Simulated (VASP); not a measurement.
# YN in VASP: one cell, several levels of theory

Aim: gap, levels, forces and stress of YN in the rocksalt structure, under +3.0 % biaxial strain in the (111) plane, free along [111] at fixed geometry. Runs: PBE, r2SCAN.

The runs shown are made with VASP 6.6.1. PAW datasets, plane waves. (Simulation; spin polarisation is off.)

## 1. The structure to begin with

The cell comes from an earlier relaxation with r2SCAN in another program, then strained, with the atoms relaxed again.

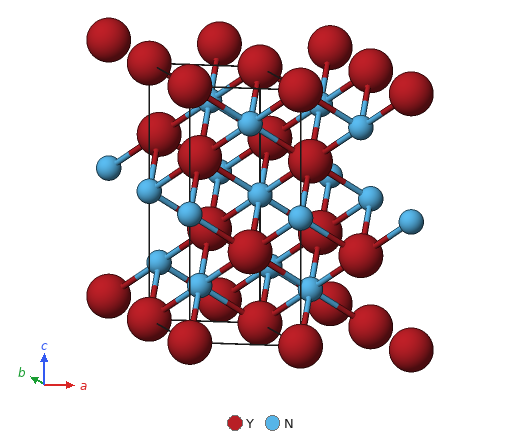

The cell seen slightly off an axis (yttrium red, nitrogen blue). 2×2×1 conventional cells are drawn.

Coordinates:

```cif
data_structure
_symmetry_space_group_name_H-M 'R-3m:H'
_symmetry_Int_Tables_number 166
_cell_length_a 3.5659
_cell_length_b 3.5659
_cell_length_c 8.3601
_cell_angle_alpha 90.000
_cell_angle_beta 90.000
_cell_angle_gamma 120.000
_cell_volume 92.06
loop_
_atom_site_label
_atom_site_type_symbol
_atom_site_symmetry_multiplicity
_atom_site_Wyckoff_symbol
_atom_site_fract_x
_atom_site_fract_y
_atom_site_fract_z
_atom_site_occupancy
Y1 Y 3 a 0.00000 0.00000 0.00000 1
N1 N 3 b 0.33333 0.66667 0.16667 1
```

## 2. PBE at this geometry

Contents of INCAR:

```
ENCUT = 520.000000
SIGMA = 0.020000
EDIFF = 1.00e-07
GGA = PE
PREC = Accurate
IBRION = -1
ISIF = 2
ISMEAR = -1
NBANDS = 15
NELM = 120
NSW = 0
LASPH = .TRUE.
LCHARG = .FALSE.
LWAVE = .FALSE.
LREAL = .FALSE.
```

Contents of KPOINTS:

```
KPOINTS created by Atomic Simulation Environment
0
Gamma
10 10 10
0 0 0
```

Contents of KPOINTS_OPT:

```
special points
7
Reciprocal
0.0000000000 0.0000000000 0.0000000000 1
0.5000000000 0.0000000000 0.5000000000 1
0.6250000000 0.2500000000 0.6250000000 1
0.3750000000 0.3750000000 0.7500000000 1
0.5000000000 0.5000000000 0.5000000000 1
0.5000000000 0.2500000000 0.7500000000 1
0.0000000000 0.5000000000 0.5000000000 1
```

Contents of POSCAR:

```
Y  N
 1.0000000000000000
    -0.0720899140000000    2.4493996728999998    2.4493996728999998
     2.4493996728999998   -0.0720899140000000    2.4493996728999998
     2.4493996728999998    2.4493996728999998   -0.0720899140000000
 Y   N
   1   1
Cartesian
  0.0000000000000000  0.0000000000000000  0.0000000000000000
  2.4133547158999993  2.4133547158999993  2.4133547158999993
```

The run uses the recommended PBE PAW datasets (16 valence electrons a neutral cell).

The run is started by

```console
$ mpirun -np 1 vasp_std
```

Printed to the terminal (iteration lines stand in OSZICAR):

```text
POSCAR found type information on POSCAR Y N
 POSCAR found :  2 types and       2 ions
 LDA part: xc-table for (Slater+PW92), standard interpolation
 POSCAR, INCAR and KPOINTS ok, starting setup
 FFT: planning ... GRIDC
 FFT: planning ... GRID_SOFT
 FFT: planning ... GRID
 WAVECAR not read
 entering main loop
 Start KPOINTS_OPT (optional k-point list driver)
k-point batch [1-7\7]
```

OSZICAR:

```text
N       E                     dE             d eps       ncg     rms          rms(c)
DAV:   1     0.519269734010E+02    0.51927E+02   -0.83727E+03  3488   0.107E+03
DAV:   2    -0.187727460660E+02   -0.70700E+02   -0.64197E+02  4654   0.226E+02
DAV:   3    -0.218485655988E+02   -0.30758E+01   -0.30558E+01  4477   0.400E+01
DAV:   4    -0.219062236744E+02   -0.57658E-01   -0.57646E-01  4164   0.530E+00
DAV:   5    -0.219071037653E+02   -0.88009E-03   -0.88008E-03  4321   0.573E-01    0.280E+01
DAV:   6    -0.184904005882E+02    0.34167E+01   -0.91605E+00  3865   0.241E+01    0.309E+01
DAV:   7    -0.182147703967E+02    0.27563E+00   -0.58075E-01  4364   0.656E+00    0.223E+01
DAV:   8    -0.182156882920E+02   -0.91790E-03   -0.31208E-01  5051   0.495E+00    0.100E+01
DAV:   9    -0.181779524140E+02    0.37736E-01   -0.55906E-02  4633   0.239E+00    0.170E+00
DAV:  10    -0.181782674447E+02   -0.31503E-03   -0.56089E-03  3992   0.666E-01    0.462E-01
DAV:  11    -0.181782960126E+02   -0.28568E-04   -0.36897E-04  4594   0.164E-01    0.293E-01
DAV:  12    -0.181782856206E+02    0.10392E-04   -0.30480E-05  4357   0.490E-02    0.654E-02
DAV:  13    -0.181782864514E+02   -0.83077E-06   -0.27412E-06  3796   0.156E-02    0.743E-03
DAV:  14    -0.181782865213E+02   -0.69904E-07   -0.23580E-07  4627   0.386E-03
   1 F= -.18178287E+02 E0= -.18178277E+02  d E =-.198368E-04
       N       E                     dE             ncg
DAV:   1     0.211290431870E+04   -0.45497E+04      210
DAV:   2     0.165767795757E+04   -0.45523E+03      281
DAV:   3     0.164052920648E+04   -0.17149E+02      280
DAV:   4     0.164015626544E+04   -0.37294E+00      232
DAV:   5     0.164015364300E+04   -0.26224E-02      252
DAV:   6     0.164015360523E+04   -0.37773E-04      260
DAV:   7     0.164015360455E+04   -0.67670E-06      251
DAV:   8     0.164015360454E+04   -0.15296E-07      197
```

The lines after F= are the extra pass for the points of KPOINTS_OPT, at fixed density; their E is not a total energy.

From OUTCAR:

```text
k-points           NKPTS =    116   k-points in BZ     NKDIM =    116   number of bands    NBANDS=     15

   NELECT =      16.0000    total number of electrons

   dimension x,y,z NGX =    28 NGY =   28 NGZ =   28
   dimension x,y,z NGXF=    56 NGYF=   56 NGZF=   56

  energy-cutoff  :      520.00
  volume of cell :       30.69
      direct lattice vectors                 reciprocal lattice vectors
    -0.072089914  2.449399673  2.449399673    -0.195333818  0.201257151  0.201257151
     2.449399673 -0.072089914  2.449399673     0.201257151 -0.195333818  0.201257151
     2.449399673  2.449399673 -0.072089914     0.201257151  0.201257151 -0.195333818

 k-points in reciprocal lattice and weights: KPOINTS created by Atomic Simulation Env
   0.00000000  0.00000000  0.00000000       0.001
   0.10000000 -0.00000000 -0.00000000       0.006
   0.20000000 -0.00000000 -0.00000000       0.006
   0.30000000  0.00000000  0.00000000       0.006
   0.40000000  0.00000000  0.00000000       0.006
   0.50000000 -0.00000000 -0.00000000       0.003
   0.10000000  0.10000000 -0.00000000       0.006
   0.20000000  0.10000000 -0.00000000       0.012
[... 108 more k-points ...]

 E-fermi :   4.0472

 k-point     1 :       0.0000    0.0000    0.0000
  band No.  band energies     occupation
      1     -37.1952      2.00000
      2     -16.8767      2.00000
      3     -16.8767      2.00000
      4     -16.8646      2.00000
      5      -8.9200      2.00000
      6       3.8130      1.99998
      7       3.8130      1.99998
      8       3.9908      1.88763
      9       6.7296      0.00000
     10       6.7296      0.00000
     11       7.0948      0.00000
     12       7.7740      0.00000
     13       8.8063      0.00000
     14       8.8063      0.00000
     15      14.5551      0.00000

 k-point     2 :       0.1000   -0.0000   -0.0000
  band No.  band energies     occupation
      1     -37.1866      2.00000
      2     -16.9743      2.00000
      3     -16.8815      2.00000
      4     -16.8739      2.00000
      5      -8.7702      2.00000
      6       3.2053      2.00000
      7       3.4869      2.00000
      8       3.6783      2.00000
      9       6.8718      0.00000
     10       6.9684      0.00000
     11       7.3883      0.00000
     12       8.2412      0.00000
     13       9.2631      0.00000
     14       9.2658      0.00000
     15      15.1246      0.00000

 k-point     3 :       0.2000   -0.0000   -0.0000
  band No.  band energies     occupation
      1     -37.1641      2.00000
      2     -17.2208      2.00000
      3     -16.8943      2.00000
      4     -16.8940      2.00000
      5      -8.3836      2.00000
      6       2.0437      2.00000
      7       2.8293      2.00000
      8       3.0679      2.00000
      9       7.1738      0.00000
     10       7.5697      0.00000
     11       7.9782      0.00000
     12       9.3832      0.00000
     13      10.3619      0.00000
     14      10.3809      0.00000
     15      16.4604      0.00000

 k-point     4 :       0.3000    0.0000    0.0000
  band No.  band energies     occupation
      1     -37.1359      2.00000
      2     -17.5040      2.00000
      3     -16.9191      2.00000
      4     -16.9094      2.00000
      5      -7.9085      2.00000
      6       0.9552      2.00000
      7       2.2153      2.00000
      8       2.4947      2.00000
      9       7.7159      0.00000
     10       8.3963      0.00000
     11       8.8254      0.00000
     12      10.4503      0.00000
     13      11.6695      0.00000
     14      11.7165      0.00000
     15      17.1467      0.00000

 k-point     5 :       0.4000    0.0000    0.0000
  band No.  band energies     occupation
      1     -37.1130      2.00000
      2     -17.7188      2.00000
      3     -16.9390      2.00000
      4     -16.9217      2.00000
      5      -7.5173      2.00000
      6       0.1944      2.00000
      7       1.8066      2.00000
      8       2.1120      2.00000
      9       8.5222      0.00000
     10       9.2226      0.00000
     11       9.7093      0.00000
     12      10.7591      0.00000
     13      12.8398      0.00000
     14      12.9106      0.00000
     15      16.8005      0.00000

 k-point     6 :       0.5000   -0.0000   -0.0000
  band No.  band energies     occupation
      1     -37.1043      2.00000
      2     -17.7979      2.00000
      3     -16.9466      2.00000
      4     -16.9264      2.00000
      5      -7.3642      2.00000
      6      -0.0813      2.00000
      7       1.6649      2.00000
      8       1.9792      2.00000
      9       9.1110      0.00000
     10       9.6034      0.00000
     11      10.2823      0.00000
     12      10.3181      0.00000
     13      13.3942      0.00000
     14      13.4801      0.00000
     15      16.7674      0.00000

 k-point     7 :       0.1000    0.1000   -0.0000
  band No.  band energies     occupation
      1     -37.1832      2.00000
      2     -16.9705      2.00000
      3     -16.9048      2.00000
      4     -16.8938      2.00000
      5      -8.7306      2.00000
      6       2.8355      2.00000
      7       3.6174      2.00000
      8       3.7605      2.00000
      9       6.4616      0.00000
     10       7.3148      0.00000
     11       7.5666      0.00000
     12       8.1508      0.00000
     13       8.9348      0.00000
     14       9.9868      0.00000
     15      15.3573      0.00000

 k-point     8 :       0.2000    0.1000   -0.0000
  band No.  band energies     occupation
      1     -37.1647      2.00000
      2     -17.1570      2.00000
      3     -16.9207      2.00000
      4     -16.9127      2.00000
      5      -8.4557      2.00000
      6       2.0190      2.00000
      7       3.1114      2.00000
      8       3.4161      2.00000
      9       6.4119      0.00000
     10       7.8575      0.00000
     11       8.2023      0.00000
     12       8.8205      0.00000
     13       9.5060      0.00000
     14      11.1653      0.00000
     15      16.4815      0.00000

 k-point     9 :       0.3000    0.1000   -0.0000
  band No.  band energies     occupation
      1     -37.1383      2.00000
      2     -17.4189      2.00000
      3     -16.9470      2.00000
      4     -16.9272      2.00000
      5      -8.0582      2.00000
      6       1.1934      2.00000
      7       2.4060      2.00000
      8       2.8664      2.00000
      9       6.7739      0.00000
     10       8.5821      0.00000
     11       9.0648      0.00000
     12       9.8895      0.00000
     13      10.6449      0.00000
     14      12.3104      0.00000
     15      17.4190      0.00000

 k-point    10 :       0.4000    0.1000   -0.0000
  band No.  band energies     occupation
      1     -37.1139      2.00000
      2     -17.6433      2.00000
      3     -16.9669      2.00000
      4     -16.9489      2.00000
      5      -7.6855      2.00000
      6       0.5151      2.00000
      7       1.9290      2.00000
      8       2.3773      2.00000
      9       7.4671      0.00000
     10       9.3145      0.00000
     11      10.0015      0.00000
     12      10.6581      0.00000
     13      11.9483      0.00000
     14      13.1291      0.00000
     15      16.8071      0.00000

 k-point    11 :       0.5000    0.1000   -0.0000
  band No.  band energies     occupation
      1     -37.1009      2.00000
      2     -17.7561      2.00000
      3     -16.9875      2.00000
      4     -16.9542      2.00000
      5      -7.4738      2.00000
      6       0.1503      2.00000
      7       1.7568      2.00000
      8       2.0845      2.00000
      9       8.4002      0.00000
     10       9.4202      0.00000
     11      10.2664      0.00000
     12      11.0543      0.00000
     13      13.0780      0.00000
     14      13.4900      0.00000
     15      16.3190      0.00000

 k-point    12 :      -0.4000    0.1000    0.0000
  band No.  band energies     occupation
      1     -37.1045      2.00000
      2     -17.7245      2.00000
      3     -17.0022      2.00000
      4     -16.9391      2.00000
      5      -7.5072      2.00000
      6       0.2115      2.00000
      7       1.8504      2.00000
      8       2.0614      2.00000
      9       8.6771      0.00000
     10       9.2220      0.00000
     11       9.6314      0.00000
     12      11.1538      0.00000
     13      12.9728      0.00000
     14      13.3831      0.00000
     15      16.4049      0.00000

[... the tables of k-points 13 to 116 left out ...]

  Total       -1.1266619     -1.1266619     -1.1266619      0.6332551      0.6332551      0.6332551
  in kB      -58.8218495    -58.8218495    -58.8218495     33.0615930     33.0615930     33.0615930
  external PRESSURE =     -58.8218495 kB  Pullay stress =       0.0000000 kB

 POSITION                                       TOTAL-FORCE (eV/Angst)
 -----------------------------------------------------------------------------------
      0.00000      0.00000      0.00000         0.000000     -0.000000     -0.000000
      2.41335      2.41335      2.41335        -0.000000      0.000000      0.000000
 -----------------------------------------------------------------------------------
    total drift:                                0.000000      0.000000      0.000000

  FREE ENERGIE OF THE ION-ELECTRON SYSTEM (eV)
  ---------------------------------------------------
  free  energy   TOTEN  =       -18.1782865213 eV

  energy  without entropy=      -18.1782666844  energy(sigma->0) =      -18.17827660
```

Run time: 46 s. Hardware: 1 MPI rank of Intel Xeon Platinum 8488C, shared host; peak memory 0.23 GiB.

The levels at the points of KPOINTS_OPT are read from vasprun.xml.

Near the gap, in eV above the top of the last filled band v; c is the band after it:

| point | v−1 | v | c | c+1 |
| --- | --- | --- | --- | --- |
| Γ | -0.18 | 0.00 | 2.74 | 2.74 |
| X | -0.63 | -0.46 | 0.14 | 6.38 |
| U | -1.75 | -1.50 | 2.37 | 5.76 |
| K | -1.75 | -1.50 | 2.37 | 5.76 |
| L | -2.43 | -2.43 | 5.41 | 6.17 |
| W | -1.74 | -1.63 | 3.70 | 3.79 |

PBE gives an indirect gap of 0.14 eV, from Γ to X; the least direct gap is 0.60 eV. The pressure is -5.88 GPa; the forces vanish within 0.01 eV/Å.

[end of part 1 of 2]
